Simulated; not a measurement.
Input file:

```
crystal:
  lattice:
    - [0.0, 3.724415194, 3.724415194]
    - [3.724415194, 0.0, 3.724415194]
    - [3.724415194, 3.724415194, 0.0]
  atoms:
    - { symbol: Yb, position: [0.5, 0.5, 0.5] }
    - { symbol: Yb, position: [0.75, 0.75, 0.75] }
    - { symbol: Rh, position: [0.125, 0.125, 0.125] }
    - { symbol: Rh, position: [0.125, 0.125, 0.625] }
    - { symbol: Rh, position: [0.125, 0.625, 0.125] }
    - { symbol: Rh, position: [0.625, 0.125, 0.125] }
basis:
  ecutwfc: 420
kpoints:
  mp_grid: { grid: [8, 8, 8] }
hamiltonian:
  xc: pbe
scf:
  occupations: { method: gaussian, width: 0.1 }
output:
  forces: true
  stress: true
  eigenvalues: true
  write_density: true
  write_potential: true
  elf: true
  volumetric_format: npy
```

Run with:

```sh
dft run input.yaml --threads 1 --pin off --max-ram 2560MiB --backend cpu --events-out ev --progress --plain --runs-dir out
```

Below, planes, directions and counts refer to the conventional cell (a = 7.45 Å, b = 7.45 Å, c = 7.45 Å, α = 90.00°, β = 90.00°, γ = 90.00°).

Space group Fd-3m; a generated structure, not necessarily the stable one; changed on purpose from its base cell (volume × 0.97); computed pressure about 5 GPa in this cell; computed without spin polarisation; no Hubbard U on the f states and no spin–orbit coupling.

These are results of DFT PBE, scalar-relativistic, plane waves, PAW, not measurements.

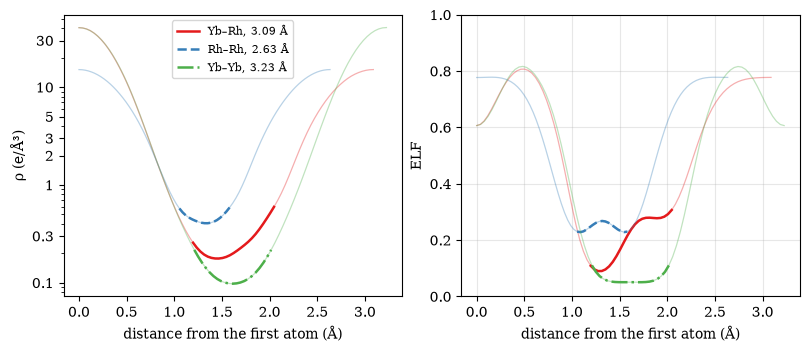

YbRh2. Valence electron density and electron localisation function along straight lines between neighbouring atoms. Thin, pale parts lie inside the atomic spheres.

Core electrons are frozen (PAW), and the valence fields are smoothed inside the atomic spheres.

Compare the contacts.

Answer. Yb–Rh (3.09 Å): ρ at the midpoint is about 0.18 e/Å³; the ELF is about 0.20 at the midpoint; no shared electron pair shows on this line.
Rh–Rh (2.63 Å): the density is about 0.41 e/Å³ at the midpoint; the ELF is about 0.25 at the midpoint (no shared electron pair shows on this line).
Yb–Yb (3.23 Å): ρ is about 0.1 e/Å³ halfway; the ELF is about 0.05 at the midpoint; no shared electron pair shows on this line.

The PBE single point behind this (6 atoms in its input) took 23 s of wall time on one thread of Intel Xeon at 2.7 GHz, with a peak memory of 0.49 GiB. The host was shared, so the time is rough. The program was a development build.
